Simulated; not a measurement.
## Geometry relaxation, with input and output: Si$_{2}$Br$_{3}$

The run: geometry relaxation of Si$_{2}$Br$_{3}$ (P1, 10 atoms in the cell). Method and program: DFT PBE, scalar-relativistic, plane waves, PAW.

The structure was made by a generator, so it may or may not be a known phase. The run did not end well. Figures and captions count atoms from 1; the log counts them from 0 in places.

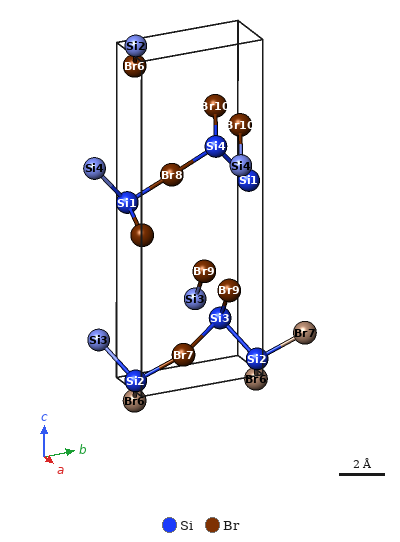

Figure 1. The structure as given in the input (ball-and-stick view of the cell of the calculation, seen slightly off an axis; neighbours outside the cell are drawn fainter; atoms are numbered from 1 in the order of the input). An atom can appear more than once, as a periodic image. Near neighbours in the periodic cell (some may lie outside the picture): Si has 2 Br at 2.28 to 2.62 Å and 1 Si at 2.49 Å; Br has 1 Si at 2.28 to 2.29 Å; Br has 2 Si at 2.42 to 2.62 Å.

### Input
```yaml
crystal:
  lattice:
    - [5.0154576823, 0.0, 0.0]
    - [0.3684503445, 5.5634430336, 0.0]
    - [0.0118373523, 2.3292704062, 15.0771678948]
  atoms:
    - { symbol: Si, position: [0.1378384354, 0.0598429901, 0.5262133074] }
    - { symbol: Si, position: [0.8710709989, 0.979274773, 0.0408222216] }
    - { symbol: Si, position: [0.7039446889, 0.708299088, 0.1710982143] }
    - { symbol: Si, position: [0.2923774846, 0.7585083032, 0.6564779973] }
    - { symbol: Br, position: [0.5249043854, 0.1034326725, 0.4476543586] }
    - { symbol: Br, position: [0.4925961831, 0.0475421268, 0.9553792513] }
    - { symbol: Br, position: [0.9302672419, 0.36083043, 0.0970688299] }
    - { symbol: Br, position: [0.0482920016, 0.4455704788, 0.5787971506] }
    - { symbol: Br, position: [0.0384927441, 0.7154440493, 0.2718544435] }
    - { symbol: Br, position: [0.9602158361, 0.8212550882, 0.7546342254] }
basis:
  ecutwfc: 420
kpoints:
  mp_grid: { grid: [8, 8, 4] }
hamiltonian:
  xc: pbe
scf:
  occupations: { method: gaussian, width: 0.1 }
output:
  forces: true
  stress: true
  eigenvalues: true
relax:
  adjacent_minimum: "off"
  f_tol: 0.01
  max_steps: 80
  cell: { stress_tol: 0.05 }
```

Launch command:
```bash
dft run input.yaml --threads 1 --pin off --max-ram 2560MiB --backend cpu --events-out ev --progress --plain --runs-dir out
```

### Log
```
Engine: dft, x86_64-unknown-linux-gnu
Pseudopotentials: kind: paw
Pseudopotential: Si, paw, valence charge 4, recommended cutoff 420 eV (normal), Si.paw
Pseudopotential: Br, paw, valence charge 7, recommended cutoff 420 eV (normal), Br.paw
Functional definition: PBE
  parameter kappa = 0.804
  parameter beta = 0.06672455060314922
  exchange = pbe_x(kappa = kappa, mu = beta*pi^2/3)
  correlation = pbe_c(beta = beta)
Crystal: 10 atoms, lattice volume = 420.701 Å³
Basis set: ecut = 420 eV, 8247 PW (Γ), exchange–correlation on 72×80×216 points (8 copies of the dense FFT grid, shifted against one another)
Bands: 39, of which v1, the nominal top of the filled ones, is band 29 counted from 1 (28 counted from 0)
Symmetry: 1 space group operations
Space group: P1 (ITA 1), of the structure as read, at distance tolerance 7.5e-5 Å
k-points: 132 of 256 (time reversal used)
Non-local potential: Si, projectors of the file, l = 0: 2, l = 1: 2, l = 2: 2
Non-local potential: Br, projectors of the file, l = 0: 2, l = 1: 2, l = 2: 2
PAW form: soft (Blöchl's): semilocal exchange-correlation on the pseudo side does not see the compensation charge
PAW one-centre angular grid: Si, 110 points (default); XC on 64 Gauss nodes
PAW one-centre angular grid: Br, 110 points (default); XC on 64 Gauss nodes
Initial density: superposition of atomic densities (neutral atoms: chi_scale 0, normalization atom), corrected by the library's trained network
Initial wavefunctions: pseudopotential atomic-orbital guess
Functional: x = pbe(κ = 0.804, μ = 0.2195149727645171), c = pbe(β = 0.06672455060314922)
SCF iter   1: F=—  HF=-19243.587973 eV  |F-HF|=—  |Δ(HF+E_count)|=         —  Δρ=2.04e-3  dr2=3.63e-2  ethr=1.77e-3  ⟨swp⟩=10.0  Hψ=30311  notcnv=0  defer=60
preconditioner: auto → LDOS  [metal: Δε(μ)=0.021 eV  Ē_g=6.683 eV  σ=0.100 eV  W_gap=0.12  n_scr=56 (ndim 8)  ℏωp=12.3 eV  f_vac=0.171  D(μ)=2.23/eV (n_scr^D=4)  β→1.0]
SCF iter   2: F=—  HF=-19243.589120 eV  |F-HF|=—  |Δ(HF+E_count)|=   1.15e-3  Δρ=1.21e-3  dr2=1.42e-2  ethr=6.25e-5  ⟨swp⟩=2.0  Hψ=10161  notcnv=0  defer=215
SCF iter   3: F=—  HF=-19243.585738 eV  |F-HF|=—  |Δ(HF+E_count)|=   3.38e-3  Δρ=3.27e-4  dr2=1.43e-3  ethr=2.44e-5  ⟨swp⟩=2.0  Hψ=7811  notcnv=0  defer=215
SCF iter   4: F=—  HF=-19243.585515 eV  |F-HF|=—  |Δ(HF+E_count)|=   2.23e-4  Δρ=1.13e-4  dr2=1.17e-4  ethr=2.47e-6  ⟨swp⟩=2.0  Hψ=7678  notcnv=0  defer=215
SCF iter   5: F=—  HF=-19243.585502 eV  |F-HF|=—  |Δ(HF+E_count)|=   1.32e-5  Δρ=3.46e-5  dr2=8.49e-6  ethr=2.01e-7  ⟨swp⟩=2.0  Hψ=8227  notcnv=0  defer=215
SCF iter   6: F=—  HF=-19243.585597 eV  |F-HF|=—  |Δ(HF+E_count)|=   9.48e-5  Δρ=1.27e-5  dr2=1.31e-6  ethr=1.46e-8  ⟨swp⟩=2.0  Hψ=8219  notcnv=0  defer=193
```

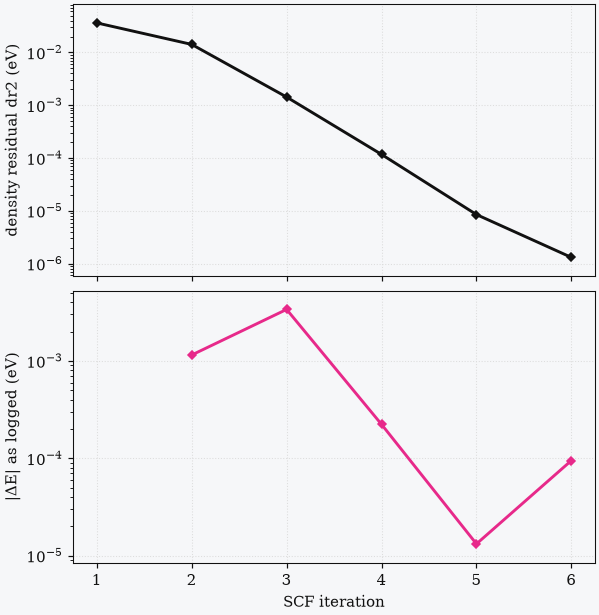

Figure 2. Convergence of the self-consistent field: density residual dr2 and size of the energy change against the SCF iteration. The run ended after 6 iterations.

### Outcome

| quantity | value |
| --- | --- |
| outcome | stopped at the time limit |
| space group (tolerance 0.01 Å) | P1 (1) |
| hardware | 1 thread of Intel Xeon @ 2.50GHz (Skylake/Cascade Lake), 189 GiB of memory available, shared host |
| wall time | 4.1 min |
| peak memory | 1.6 GiB |

The run was cut off by its time limit, so the output is incomplete.
